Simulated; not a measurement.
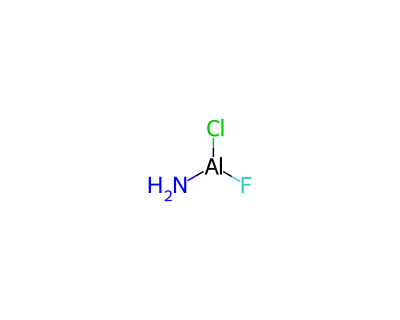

Figure made from data computed with an electronic-structure code.

Question: Write the SMILES.

Answer: [NH2][Al]([F])[Cl]

Question: What is the molecular formula?

Answer: AlClFH2N.

Question: An optimisation with PBE0-D4/def2-TZVP gave a structure of which point group?

Answer: Cs.

Timing: the PBE0-D4/def2-TZVP relaxation behind this (6 atoms in its input) took 4.3 s of wall time on 4 threads (processor not recorded). The program was a development build.
